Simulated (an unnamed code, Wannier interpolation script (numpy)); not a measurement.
**free-standing triangular Ir monolayer, spacing 2.603 A: spin Hall conductivity from Wannier functions**

How well does free-standing triangular Ir monolayer, spacing 2.603 A turn a charge current into a spin current?

Program: the unnamed code. Level of theory: PBEsol, plane waves, spinors with spin–orbit coupling; Wannier interpolation. Results are calculated unless marked as measured.

## (1) The structure

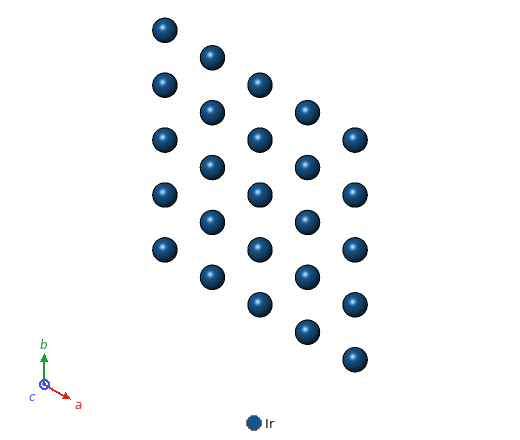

The starting structure, seen from above (iridium blue). 4×4×1 cells are drawn. Some periodic images of atoms are drawn too.

The cell holds 1 atom: 1 Ir. Its edges and angles: a = 2.603 Å, b = 2.603 Å, c = 14.000 Å, α = 90.0°, β = 90.0°, γ = 120.0°. model lattice. Vacuum lies along c.

Coordinates:

```cif
data_structure
_symmetry_space_group_name_H-M 'P 1'
_symmetry_Int_Tables_number 1
_cell_length_a 2.6030
_cell_length_b 2.6030
_cell_length_c 14.0000
_cell_angle_alpha 90.000
_cell_angle_beta 90.000
_cell_angle_gamma 120.000
_cell_volume 82.15
loop_
_atom_site_label
_atom_site_type_symbol
_atom_site_fract_x
_atom_site_fract_y
_atom_site_fract_z
_atom_site_occupancy
Ir1 Ir 0.00000 0.00000 0.50000 1
```

 

## (2) Self-consistent run

Without spin–orbit coupling the anomalous Hall conductivity of a collinear magnet vanishes, so the run uses two-component states. It also sets the energy scale for the windows of the Wannier step. With the coupling on, the direction of the moments lowers the symmetry and decides which components may be finite. A path through the zone is solved too, as a test for the model.

Starting order: parallel moments, majority spin along (0.00, 0.00, 1.00).

input.yaml reads:

```yaml
crystal:
  lattice:
    - [2.603, 0.0, 0.0]
    - [-1.3015, 2.254264, 0.0]
    - [0.0, 0.0, 14.0]
  atoms:
    - { symbol: Ir, position: [0.0, 0.0, 0.5], spin: 1.0, spin_axis: [0.0, 0.0, 1.0] }
kpoints:
  mp_grid: { grid: [9, 9, 1] }
  band_path:
    path:
      - [0.0, 0.0, 0.0]
      - [0.5000000105, -1.4e-08, 0.0]
      - [0.3333333403, 0.3333333124, 0.0]
      - [0.0, 0.0, 0.0]
    npoints: 15
scf:
  occupations: { method: fermi_dirac, width: 0.05 }
  n_extra_bands: 11
  max_iter: 120
hamiltonian:
  xc: pbesol
  pseudopotentials: { kind: nc_fr }
magnetization:
  noncollinear: true
  spin_orbit: true
basis:
  ecutwfc: 740.0
output:
  write_bands: true
  eigenvalues: true
checkpoint:
  write: ck
```

Run with:

```console
> dft run input.yaml --threads 2 --pin off --max-ram 6144MiB --backend cpu --events-out ev --progress --plain --runs-dir out
```

Numbers of over 12 decimals in the logs are rounded to 6 here.

Log:

```text
Warning: basis.ecutwfc = 740 eV is below the records' recommended 925.187132 eV, and the density's cutoff is lower with it unless basis.ecutrho_ratio is high enough to keep the records' density cutoff: compare with a run at a higher cutoff
scf.n_extra_bands = 11 over 17 filled bands (N_el = 17.0): the run solves 28 bands
Engine: dft, aarch64-unknown-linux-gnu
Pseudopotentials: kind: nc_fr
Pseudopotential: Ir, nc_fr, valence charge 17, recommended cutoff 925.187132 eV (normal), Ir.nc_fr.paw (PseudoDojo's, or run here from an input of PseudoDojo's: the run reads no file of this project's for it)
Functional definition: PBEsol
  exchange = pbesol_x
  correlation = pbesol_c
Crystal: 1 atoms, lattice volume = 82.150 Å³
Basis set: ecut = 740 eV, 3741 PW (Γ)
Bands: 28, of which v1, the nominal top of the filled ones, is band 17 counted from 1 (16 counted from 0)
Symmetry: 12 space group operations + 12 with time reversal
Magnetic group: BNS 191.240 (UNI 1470), of the structure as read, at distance tolerance 4.3e-5 Å
k-points: 12 of 81 (time reversal used)
Projection manifold: j_resolved (fully-relativistic pseudo-atomic orbitals)
Non-local potential: Ir, projectors of the file, l = 0: 2, l = 1: 4, l = 2: 4, l = 3: 4
Initial density: superposition of atomic densities (neutral atoms: chi_scale 0, normalization atom)
Starting moments: Σ|m| = 1 μB on 1 of 1 site
Initial wavefunctions: pseudopotential atomic-orbital guess
Functional: x = pbesol(κ = 0.804, μ = 0.123457), c = pbesol(β = 0.046)
iter 1 solved again at ethr=9.64e-4 eV; its pass at ethr=3.10e-3 eV (dr2=1.64e-1 eV) is discarded
SCF iter   1: F=—  HF=-3136.410242 eV  |F-HF|=—  |Δ(HF+E_count)|=         —  Δρ=3.32e-2  dr2=1.68e-1  dr2_m=2.07e-1  ethr=9.64e-4  |M|=4.99e-1 ∫|m|=5.04e-1 μB  |m|>n=1.6e-1 m-floor=1.6e-1 τ_xc=0.0e0 mc-row=1.6e-1  β_m=0.30  ⟨swp⟩=2.1  Hψ=3321  notcnv=0
preconditioner: auto → none  [metal: Δε(μ)=0.100 eV  Ē_g=10.261 eV  σ=0.050 eV  W_gap=0.39  n_scr=8 (ndim 8)  ℏωp=12.3 eV  f_vac=0.687  D(μ)=2.93/eV (n_scr^D=10)  sad-step TF]
SCF iter   2: F=—  HF=-3136.409993 eV  |F-HF|=—  |Δ(HF+E_count)|=   2.49e-4  Δρ=2.42e-2  dr2=8.84e-2  dr2_m=1.11e-1  ethr=9.64e-4  |M|=4.76e-1 ∫|m|=4.81e-1 μB  |m|>n=1.2e-1 m-floor=1.2e-1 τ_xc=3.2e-4 mc-row=1.2e-1  β_m=0.30  ⟨swp⟩=2.1  Hψ=392  notcnv=0
SCF iter   3: F=—  HF=-3136.398616 eV  |F-HF|=—  |Δ(HF+E_count)|=   1.14e-2  Δρ=1.79e-2  dr2=7.21e-3  dr2_m=6.08e-2  ethr=5.20e-4  |M|=4.50e-1 ∫|m|=4.58e-1 μB  |m|>n=3.2e-2 m-floor=3.2e-2 τ_xc=8.2e-4 mc-row=3.2e-2 uncertified=1330  β_m=0.30  ⟨swp⟩=4.2  Hψ=784  notcnv=0
SCF iter   4: F=—  HF=-3136.405082 eV  |F-HF|=—  |Δ(HF+E_count)|=   6.47e-3  Δρ=1.38e-2  dr2=9.00e-4  dr2_m=3.59e-2  ethr=4.24e-5  |M|=4.18e-1 ∫|m|=4.27e-1 μB  |m|>n=1.2e-2 m-floor=2.5e-2 τ_xc=1.2e-3 mc-row=2.5e-2 uncertified=11560  β_m=0.30  ⟨swp⟩=2.9  Hψ=646  notcnv=0  defer=37
SCF iter   5: F=—  HF=-3136.409773 eV  |F-HF|=—  |Δ(HF+E_count)|=   4.69e-3  Δρ=1.05e-2  dr2=2.67e-4  dr2_m=2.08e-2  ethr=5.29e-6  |M|=4.00e-1 ∫|m|=4.11e-1 μB  |m|>n=2.7e-2 m-floor=3.7e-2 τ_xc=1.2e-3 mc-row=3.7e-2 uncertified=2250  β_m=0.30  ⟨swp⟩=3.2  Hψ=558  notcnv=0  defer=37
SCF iter   6: F=—  HF=-3136.412599 eV  |F-HF|=—  |Δ(HF+E_count)|=   2.83e-3  Δρ=8.17e-3  dr2=3.19e-6  dr2_m=1.28e-2  ethr=1.57e-6  |M|=3.81e-1 ∫|m|=3.93e-1 μB  |m|>n=2.2e-2 m-floor=2.9e-2 τ_xc=1.3e-3 mc-row=2.9e-2 uncertified=9658  β_m=0.30  ⟨swp⟩=2.6  Hψ=578  notcnv=0  defer=38
SCF iter   7: F=—  HF=-3136.414422 eV  |F-HF|=—  |Δ(HF+E_count)|=   1.82e-3  Δρ=6.53e-3  dr2=9.47e-6  dr2_m=8.20e-3  ethr=1.88e-8  |M|=3.64e-1 ∫|m|=3.77e-1 μB  |m|>n=2.8e-2 m-floor=3.9e-2 τ_xc=1.5e-3 mc-row=3.9e-2 uncertified=6960  β_m=0.30  ⟨swp⟩=4.4  Hψ=784  notcnv=0  defer=38
SCF iter   8: F=—  HF=-3136.415704 eV  |F-HF|=—  |Δ(HF+E_count)|=   1.28e-3  Δρ=5.35e-3  dr2=3.26e-5  dr2_m=5.55e-3  ethr=1.88e-8  |M|=3.48e-1 ∫|m|=3.62e-1 μB  |m|>n=1.2e-2 m-floor=1.6e-2 τ_xc=1.6e-3 mc-row=1.6e-2 uncertified=5732  β_m=0.30  ⟨swp⟩=4.5  Hψ=798  notcnv=0  defer=38
Mixer restart at iter 8: flushing history
spin-set hold released at iteration 8 (site moments contracting): the magnetisation degrees of freedom join the quasi-Newton model from the next iteration; the mixer history was flushed
[...]
SCF iter  10: F=—  HF=-3136.419018 eV  |F-HF|=—  |Δ(HF+E_count)|=   2.39e-3  Δρ=2.24e-3  dr2=3.75e-5  dr2_m=1.00e-3  ethr=1.88e-8  |M|=2.79e-1 ∫|m|=2.97e-1 μB  |m|>n=0.0e0 m-floor=0.0e0 τ_xc=2.1e-3 mc-row=0.0e0 uncertified=862  β_m=0.71  ⟨swp⟩=5.1  Hψ=907  notcnv=0  defer=38
SCF iter  11: F=—  HF=-3136.420736 eV  |F-HF|=—  |Δ(HF+E_count)|=   1.72e-3  Δρ=7.11e-4  dr2=2.78e-4  dr2_m=9.90e-5  ethr=1.88e-8  |M|=1.93e-1 ∫|m|=2.26e-1 μB  |m|>n=0.0e0 m-floor=0.0e0 τ_xc=2.0e-3 mc-row=0.0e0 uncertified=924  β_m=0.64  ⟨swp⟩=5.6  Hψ=1031  notcnv=0  defer=38
SCF iter  12: F=—  HF=-3136.420851 eV  |F-HF|=—  |Δ(HF+E_count)|=   1.15e-4  Δρ=5.94e-4  dr2=9.25e-5  dr2_m=6.94e-5  ethr=1.88e-8  |M|=1.69e-1 ∫|m|=2.10e-1 μB  |m|>n=0.0e0 m-floor=0.0e0 τ_xc=1.9e-3 mc-row=0.0e0 uncertified=578  β_m=0.56  ⟨swp⟩=5.2  Hψ=1020  notcnv=0  defer=42
SCF iter  13: F=—  HF=-3136.420975 eV  |F-HF|=—  |Δ(HF+E_count)|=   1.23e-4  Δρ=2.11e-4  dr2=1.62e-6  dr2_m=1.05e-5  ethr=1.88e-8  |M|=1.39e-1 ∫|m|=2.02e-1 μB  |m|>n=0.0e0 m-floor=0.0e0 τ_xc=1.8e-3 mc-row=0.0e0 uncertified=8  β_m=0.78  ⟨swp⟩=4.5  Hψ=881  notcnv=0  defer=47
SCF iter  14: F=—  HF=-3136.420998 eV  |F-HF|=—  |Δ(HF+E_count)|=   2.32e-5  Δρ=5.21e-5  dr2=6.29e-7  dr2_m=7.23e-7  ethr=9.54e-9  |M|=1.22e-1 ∫|m|=2.00e-1 μB  |m|>n=0.0e0 m-floor=0.0e0 τ_xc=1.6e-3 mc-row=0.0e0  β_m=0.67  ⟨swp⟩=4.3  Hψ=827  notcnv=0  defer=47
SCF iter  15: F=—  HF=-3136.420998 eV  |F-HF|=—  |Δ(HF+E_count)|=   1.44e-7  Δρ=4.44e-5  dr2=3.89e-7  dr2_m=5.86e-7  ethr=3.70e-9  |M|=1.20e-1 ∫|m|=2.00e-1 μB  |m|>n=0.0e0 m-floor=0.0e0 τ_xc=1.6e-3 mc-row=0.0e0  β_m=0.84  ⟨swp⟩=3.1  Hψ=548  notcnv=0  defer=51
SCF iter  16: F=—  HF=-3136.420999 eV  |F-HF|=—  |Δ(HF+E_count)|=   1.06e-6  Δρ=3.67e-5  dr2=3.65e-7  dr2_m=3.36e-7  ethr=2.29e-9  |M|=1.22e-1 ∫|m|=1.99e-1 μB  |m|>n=0.0e0 m-floor=0.0e0 τ_xc=1.6e-3 mc-row=0.0e0  β_m=0.92  ⟨swp⟩=3.0  Hψ=562  notcnv=0  defer=51
SCF iter  17: F=—  HF=-3136.421000 eV  |F-HF|=—  |Δ(HF+E_count)|=   5.73e-7  Δρ=1.46e-5  dr2=6.13e-8  dr2_m=2.01e-8  ethr=5.88e-10  |M|=1.23e-1 ∫|m|=1.96e-1 μB  |m|>n=0.0e0 m-floor=0.0e0 τ_xc=1.6e-3 mc-row=0.0e0  β_m=0.93  ⟨swp⟩=10.8  Hψ=2461  notcnv=0
SCF iter  18: F=—  HF=-3136.421000 eV  |F-HF|=—  |Δ(HF+E_count)|=   3.09e-8  Δρ=2.62e-6  dr2=1.97e-9  dr2_m=4.74e-10  ethr=3.61e-10  |M|=1.22e-1 ∫|m|=1.96e-1 μB  |m|>n=0.0e0 m-floor=0.0e0 τ_xc=1.5e-3 mc-row=0.0e0  β_m=0.93  ⟨swp⟩=5.8  Hψ=1125  notcnv=0
SCF iter  19: F=-3136.421000 eV  HF=-3136.421000 eV  |F-HF|=1.00e-11  |Δ(HF+E_count)|=  3.61e-10  Δρ=1.69e-7  dr2=1.19e-11  dr2_m=6.69e-12  ethr=1.16e-11  |M|=1.22e-1 ∫|m|=1.96e-1 μB  |m|>n=0.0e0 m-floor=0.0e0 τ_xc=1.5e-3 mc-row=0.0e0  ⟨swp⟩=5.2  Hψ=1050  notcnv=0
SCF 1 converged in 19 iterations: F = -3136.421000 eV  dr2 = 1.19e-11
NSCF: frozen V_eff on 46 k-points
SCF converged after 19 iterations
Magnetization: |M| = 0.1224 μB,  M = (+0.0000, +0.0000, +0.1224) μB
Absolute magnetization: 0.1965 μB (∫|m|)
  site 0: m = (+0.0000, +0.0000, +0.0908) μB, |m| = 0.0908 μB  (R = 1.07 Å)
Free energy (F): -3136.421000 eV
Harris-Foulkes:  -3136.421000 eV  (|F-HF|=1.00e-11)
Internal energy: -3136.394705 eV  (E = F + TS)
E sigma→0 (E₀):  -3136.407853 eV
Entropy (-TS):   -0.026294 eV (-26.294 meV/atom)
Fermi energy:    -0.856237 eV
--- Per-component energies (eV) ---
  E_band       = -522.163827
  E_kinetic    = 872.599613
  E_local      = -9677.004693  (includes V_loc(G=0)·N_el)
  E_nonlocal   = 152.497627
  E_hartree    = 4274.741052
  E_xc         = -589.894040
  E_vxc        = -419.738367  (∫ρ·V_xc dr)
  E_ewald      = 1830.665736
  E_smearing   = -0.026294  (= −TS)
  E_closure    = 0.000000  (closes the sum)
  Σ components = -3136.421000   (vs F -3136.421000, Δ=0.00e0)
--- Band table (eV; the first three rows and the last of 12) ---
  k-point 0: bands = [... 13 lower, -3.3001, -3.1345, -3.1060, -0.2057, -0.2030, 0.2591, 0.3189, 0.3740, ... 7 higher]
  k-point 1: bands = [... 13 lower, -3.1400, -2.9411, -2.9116, -1.4840, -1.4789, -0.0224, 0.0026, 1.8376, ... 7 higher]
  k-point 2: bands = [... 13 lower, -3.2361, -2.5049, -2.3269, -1.7901, -1.7563, -0.2882, -0.2742, 3.5004, ... 7 higher]
  k-point 11: bands = [... 13 lower, -3.8314, -3.1589, -3.1251, -1.1126, -0.8483, 6.7144, 6.7640, 8.6572, ... 7 higher]
```

The job ended after 29 s (2 threads of Arm Neoverse V2, shared host; peak memory 0.52 GiB).

Reading the cycles: dr2 is the Hartree energy of the density residual (eV), the measure of convergence; HF is the Harris–Foulkes estimate of the energy, which meets the free energy F at convergence.

Read from the output:

```
Fermi energy  : -0.8562 eV
magnetization : 0.1224 μB
```

Spin moment about the atom, smooth weight 0.5 Å wide by atom:

```tsv
atom	x (μB)	y (μB)	z (μB)	size
Ir1	0.0000	0.0000	0.0836	0.0836
```

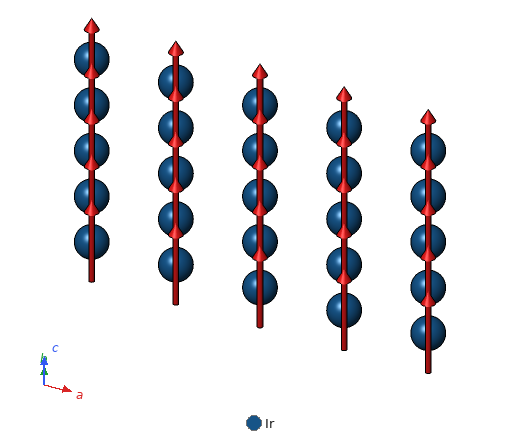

Spin moment about the atom, smooth weight 0.5 Å wide as arrows, the longest 0.0836 μB. 4×4×1 cells are drawn. Some periodic images of atoms are drawn too.

The largest moment falls to 0.084 μB, under the 0.15 μB that was set as the limit, so the next steps treat the state as non-magnetic and average over time reversal.

The cutoff lies under the one recommended for these potentials, to save time; total energies need not be converged at it.

## (3) Wannier functions

The dense sums are done on a tight-binding model made from this coarse mesh. The frozen window covers the Fermi energy, where the model has to be best; the outer window reaches high to give the trial orbitals states to project on.

Trial orbitals: Ir 6s, Ir 6p and Ir 5d (18 spinor functions). The windows are counted from the Fermi energy of the run before: outer to 38.0 eV above it, frozen to 3.0 eV.

input.yaml, the sections that differ from step 2:

```yaml
kpoints:
  mp_grid: { grid: [9, 9, 1] }
checkpoint:
  read: ck
  post_process_only: true
output:
  wannier:
    kmesh: [6, 6, 1]
    projections:
      - { species: Ir, l: s, shell: 6 }
      - { species: Ir, l: p, shell: 6 }
      - { species: Ir, l: d, shell: 5 }
    seedname: w
    disentanglement: { window: [-9.09, 37.14], frozen_window: [-9.09, 2.14] }
# crystal, scf, hamiltonian, magnetization, basis: as in step 2
```

Log:

```text
[...]
Ir: the file doesn't list 6p, so it is added from the neutral free atom
[...]
Crystal: 1 atoms, lattice volume = 82.150 Å³
Basis set: ecut = 740 eV, 3741 PW (Γ)
Bands: 28, of which v1, the nominal top of the filled ones, is band 17 counted from 1 (16 counted from 0)
Symmetry: 12 space group operations + 12 with time reversal
[...]
k-points: 12 of 81 (time reversal used)
Projection manifold: j_resolved (fully-relativistic pseudo-atomic orbitals)
[...]
Stability of the state it starts from, as read at its close in the noncollinear treatment: not read negative (Ritz values of 1 − χ₀K, real part plus size of imaginary part, from 0.15 to 0.21, by its mixing steps under the symmetry group of the SCF that read it)
Starting moments: Σ|m| = 1 μB on 1 of 1 site; this step starts from the density that it was given
[...]
NSCF: frozen V_eff on 12 k-points
SCF 1: post-processed at a frozen density
[...]
WARN: eigensolver did not converge (k=9): 2 band(s) unlocked after 2 eigensolves, warm-restarted (20 sweeps on the last) at ethr=2.08e-12 eV (storage-precision floor; scheduled 1.00e-12 eV) (lowest unlocked band 26, counted from 0; max residual 1.17e-4 eV among the unlocked bands, 1.17e-4 eV over every band; other slots of this pass that fall short are told together in one closing line; warning suppressed until the next SCF loop or pass starts)
the Wannier pass solved 10 of the 36 points of its mesh, and has the states at the others by symmetry: states obtained by the crystal's operations at points that were solved too leave a residual of 2.29e-13 eV (read by the count's bands and the next), within 1.11e-5 eV
[...]
post-processed at a frozen density (a non-self-consistent diagonalisation pass)
Frozen density: held to its close (this run's Kohn–Sham map moves it by 0.979 times the closing residual that it is held to, a close tighter than 2.5e-8 e/Å³ being held as that figure; up to 4 times is held)
Magnetization: |M| = 0.1224 μB,  M = (-0.0000, -0.0000, +0.1224) μB
Absolute magnetization: 0.1965 μB (∫|m|)
  site 0: m = (+0.0000, -0.0000, +0.0908) μB, |m| = 0.0908 μB  (R = 1.07 Å)
Free energy (F): -3136.421000 eV
[...]
Internal energy: -3136.394705 eV  (E = F + TS)
E sigma→0 (E₀):  -3136.407853 eV
Entropy (-TS):   -0.026294 eV (-26.294 meV/atom)
Fermi energy:    -0.856237 eV
[...]
--- Band table (eV; the first three rows and the last of 12) ---
  k-point 0: bands = [... 13 lower, -3.3001, -3.1345, -3.1060, -0.2057, -0.2030, 0.2591, 0.3189, 0.3740, ... 7 higher]
  k-point 1: bands = [... 13 lower, -3.1400, -2.9411, -2.9116, -1.4840, -1.4789, -0.0224, 0.0026, 1.8376, ... 7 higher]
  k-point 2: bands = [... 13 lower, -3.2361, -2.5049, -2.3269, -1.7901, -1.7563, -0.2882, -0.2742, 3.5004, ... 7 higher]
  k-point 11: bands = [... 13 lower, -3.8314, -3.1589, -3.1251, -1.1126, -0.8483, 6.7144, 6.7640, 8.6572, ... 7 higher]
```

Elapsed: 83 s, on 2 threads; peak memory 0.81 GiB; 2.7 min of CPU time.

The run warns that some states missed the solver's threshold; the test on the path below shows whether that reached the model.

The run wrote the overlaps, projections and energies for the next step.

[end of part 1 of 2]

[Logs and program files are shortened in this print: banners, set-up blocks, solver, clock and traceback lines can be left out without a mark of their own.]

[Logs are printed without paths, hosts, clocks, repeated set-up lines and the standing remarks that a program may print on its own settings, such as how far it seeks lower states.]

[Hosts, paths, dates, database ids (printed as entryN), source tags and the programs' standing remarks are cut or masked in the printed files.]

[Where a cell is said to come from a database of computed structures, the database is the Materials Project.]

[Lattice constants of own cells that a recipe calls measured were typed without a cited source.]

[This study's Quantum ESPRESSO runs used version 7.5.]
